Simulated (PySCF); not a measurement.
**C₃H₁₁NSi₂: density, localisation and related maps**

```yaml
atoms:
  - { symbol: N, position_ang: [-0.5277, 1.3682, -1.1866] }
  - { symbol: Si, position_ang: [-0.6252, 0.7311, 0.4177] }
  - { symbol: Si, position_ang: [-2.4959, -0.6148, 0.4657] }
  - { symbol: C, position_ang: [0.9648, -0.2491, 0.6943] }
  - { symbol: C, position_ang: [1.5191, -1.1147, -0.4006] }
  - { symbol: C, position_ang: [2.2564, 0.1126, 0.0202] }
  - { symbol: H, position_ang: [-1.3484, 1.7832, -1.5958] }
  - { symbol: H, position_ang: [0.2867, 1.8927, -1.4644] }
  - { symbol: H, position_ang: [-0.6121, 1.7927, 1.4555] }
  - { symbol: H, position_ang: [-3.5689, -0.1447, -0.4194] }
  - { symbol: H, position_ang: [-2.2421, -2.0069, 0.0841] }
  - { symbol: H, position_ang: [-3.0883, -0.6607, 1.8062] }
  - { symbol: H, position_ang: [1.0750, -0.6520, 1.6957] }
  - { symbol: H, position_ang: [1.9328, -2.0792, -0.1433] }
  - { symbol: H, position_ang: [1.0203, -1.0987, -1.3581] }
  - { symbol: H, position_ang: [2.2692, 0.9547, -0.6552] }
  - { symbol: H, position_ang: [3.1773, -0.0021, 0.5741] }
```

Geometry: GFN2-xTB.

The calculation used PySCF, PBE0/pcSseg-1, SCF density, gas phase, non-relativistic.

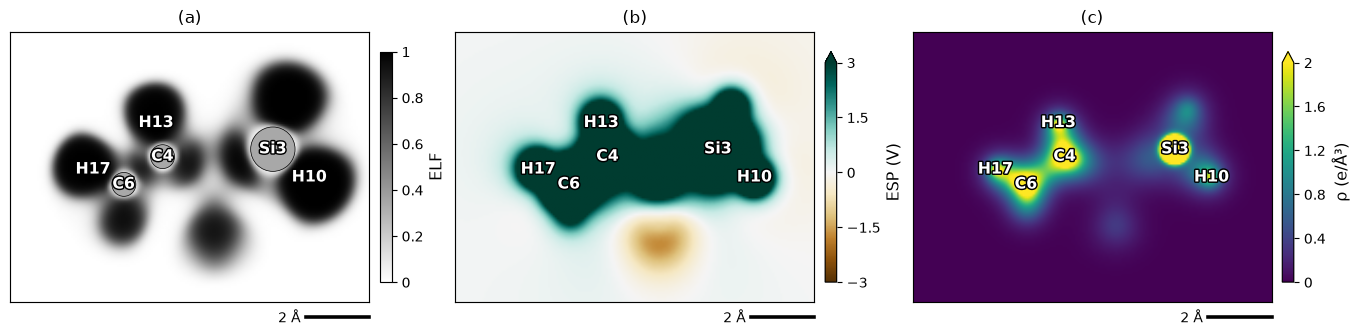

Figure 1. (a) ELF; (b) electrostatic potential; (c) total electron density on the plane of atoms C4, C6 and H17. Grey discs cover the atomic cores in the ELF map.

**Describe what can be read from this map.**

Atoms in the plane: Si, C and H.
C–C (1.50 Å): ρ is about 1.6 e/Å³ halfway; the ELF peaks at about 0.85 between the atoms (localised, covalent bonding).
C–H (1.09 Å): the density is about 2 e/Å³ at the midpoint; the ELF climbs to about 1 towards the hydrogen, as it does in any bond to H (an ordinary covalent bond to hydrogen).
Si–H (1.47 Å): ρ at the midpoint is about 0.79 e/Å³; the ELF climbs to about 1 towards the hydrogen.
The ELF also peaks beside N1, away from the bonds: lone-pair regions.
In this plane, outside the dense part of the molecule, the potential is most negative (−1.7 V) near N1, which lies off the plane.

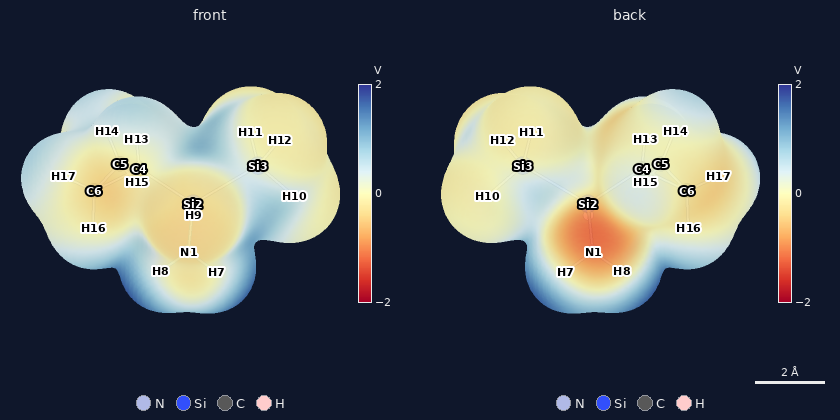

Figure 2. The molecular electrostatic potential painted on the density surface at 0.002 e/bohr³, seen from the front and from behind; the colour scale runs from red (negative) to blue (positive).

**Which sites attract a positive test charge, and which a negative one?**

A positive charge is drawn to the negative regions and a negative charge to the positive ones. The most negative region (about −1.2 V) lies over N1, the most positive (about +1.7 V) over H7 and H8. N1 is a likely acceptor of a hydrogen bond.

Time and hardware: the PBE0/pcSseg-1 NMR shielding run behind this (17 atoms in its input) took 54 s of wall time on one thread of Intel Xeon Platinum 8375C, with a peak memory of 0.78 GiB. The host was shared, so the time is rough.
